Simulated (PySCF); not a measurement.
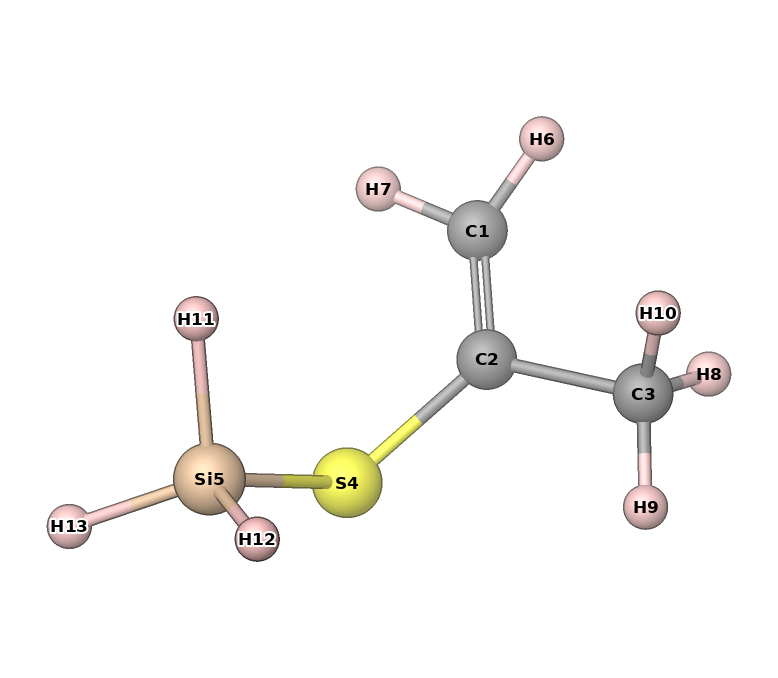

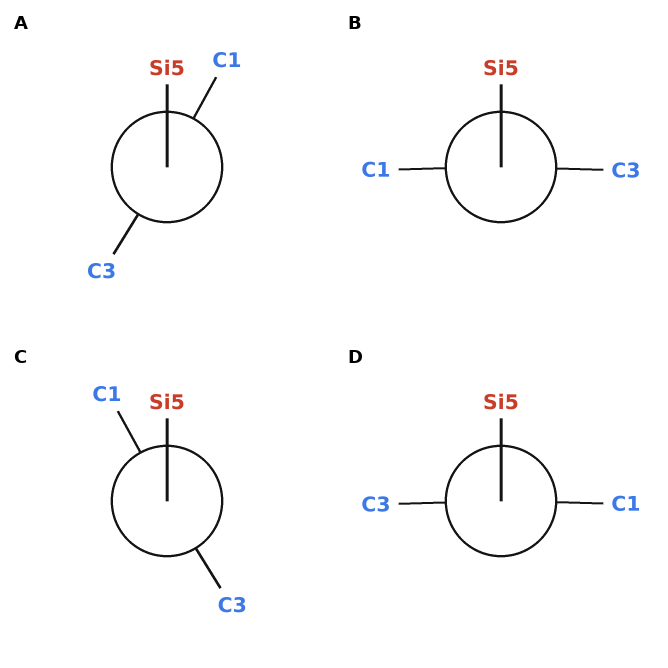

Distant atoms are faded towards the background colour. Bonds that would overlap in a projection are set slightly apart. Geometry: a frame of a GFN2-xTB molecular-dynamics simulation, not a minimum.

Question: Which Newman projection shows the view along S4–C2, with S4 in front?

Answer: B. The torsion angle Si5–S4–C2–C3 is 92°, about perpendicular.

The PBE0/pcSseg-1 NMR shielding run behind this (13 atoms in its input) took 33 s (wall time) on one thread (processor not recorded).
